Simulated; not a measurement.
# How the atoms sit in SnSe₂

SnSe₂ in the tetragonal space group P4₂/mnm; a = 6.566 Å and c = 4.022 Å. This is the relaxed structure, by PBE.

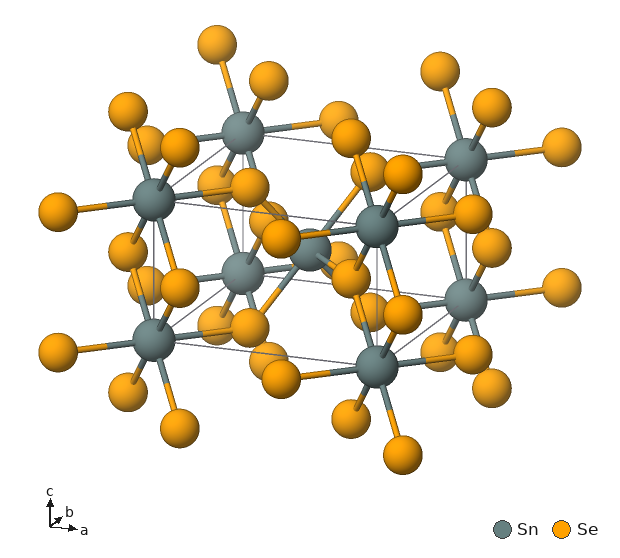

The frame is the conventional cell. Atoms beyond the cell are drawn where they complete the neighbours of those inside.

**How many Se atoms surround each Sn, and how are they arranged?** Six Se, at the corners of an octahedron, four at 2.69 Å and two at 2.85 Å.

**And seen from Se: to which atoms is it bound?** To three Sn.

**Which formula do these two numbers give?** Each Sn has 6 bonds to Se and each Se has 3 to Sn, so there are 6/3 = 2 Se for each Sn: SnSe₂.

The structure was constructed for the calculation and doesn't come from an experiment.

Cost of the run (cell relaxation, PBE, SnSe2, 6 atoms, k-mesh 6×6×10, cutoff 420 eV): 38 s of wall time on 4 threads of Arm Neoverse V2, shared host.
